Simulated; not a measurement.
# Abstraction of F: C2H3F3 + C2HF2Sn → C2H3F2 + C2HF3Sn

Species: C2H3F3 (1,1,2-trifluoroethane) `FCC(F)F`, singlet; C2HF2Sn `C#[C][Sn]([F])[F]`, doublet; C2H3F2 `[CH2]C(F)F`, doublet; C2HF3Sn `C#[C][Sn]([F])([F])[F]`, singlet. A radical takes F: the energy is the difference in strength between the C–F bond broken and the Sn–F bond made.

Shapes, held fixed at every level: PBE0-D4/def2-TZVP. Flexible molecules stand in one conformer, not always the lowest. Programs: an electronic-structure code. The zero-point and thermal change to 298 K, harmonic and unscaled (PBE0-D4/def2-TZVP), is -11.4 kJ/mol.

```json
{"level": "MP2/def2-TZVPP", "kind": "perturbation theory", "ΔH(298 K) (kJ/mol)": "-16.8", "less CCSD(T)/def2-TZVPP": "-0.9"}
{"level": "HF/def2-TZVPP", "kind": "Hartree–Fock", "ΔH(298 K) (kJ/mol)": "-39.2", "less CCSD(T)/def2-TZVPP": "-23.3"}
{"level": "r2SCAN-D4/def2-TZVPP", "kind": "meta-GGA", "ΔH(298 K) (kJ/mol)": "-13.8", "less CCSD(T)/def2-TZVPP": "+2.1"}
{"level": "BHLYP-D4/def2-TZVPP", "kind": "global hybrid", "ΔH(298 K) (kJ/mol)": "-14.7", "less CCSD(T)/def2-TZVPP": "+1.2"}
{"level": "wB97X-V/def2-TZVPP", "kind": "range-separated hybrid", "ΔH(298 K) (kJ/mol)": "-9.9", "less CCSD(T)/def2-TZVPP": "+6.0"}
{"level": "B2PLYP/def2-TZVPP", "kind": "double hybrid", "ΔH(298 K) (kJ/mol)": "-9.7", "less CCSD(T)/def2-TZVPP": "+6.2"}
{"level": "CCSD/def2-SVP", "kind": "coupled cluster or CI", "ΔH(298 K) (kJ/mol)": "-6.9", "less CCSD(T)/def2-TZVPP": "+9.0"}
{"level": "CCSD(T)/def2-TZVPP", "kind": "coupled cluster or CI", "ΔH(298 K) (kJ/mol)": "-15.9", "less CCSD(T)/def2-TZVPP": "0.0"}
```

The highest level, CCSD(T)/def2-TZVPP, gives ΔH(298 K) = -15.9 kJ/mol; the levels span -39.2 to -6.9. The column of differences is taken from that level and isn't an error. No measured value is set beside it here. Open shells run unrestricted. For atoms past krypton def2 sets carry core potentials with scalar relativity. Outer-core shells of Sn are correlated in most correlated rows, in sets that cover them unevenly.

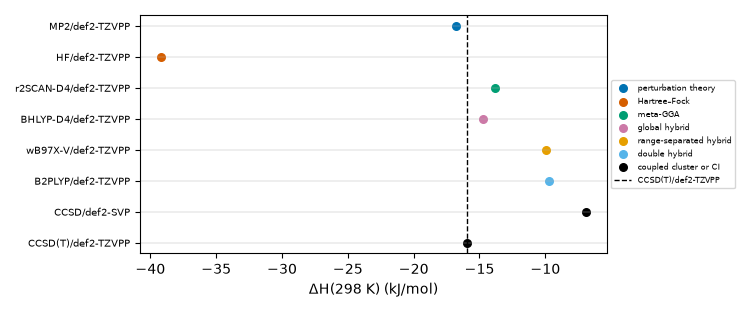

The values of the table, level by level.

Cost: 28 timed runs behind this (inputs of 6 to 8 atoms) took 1.4 s to 6 min of wall time each (median 6 s), on 2 to 4 threads of various AMD EPYC, Arm Neoverse and Intel Xeon processors (where recorded), plus one NVIDIA H100 GPU for one of the runs. Of these: BHLYP-D4/def2-TZVPP single point (4 runs), 1.4 to 4.6 s each on 2 to 4 threads; PBE0-D4/def2-TZVP vibrational analysis (4 runs), 59 s to 1.7 min each on 2 to 4 threads. The times give a sense of scale, and aren't a controlled comparison. Some hosts and some GPUs were shared with other jobs. The program was a development build.
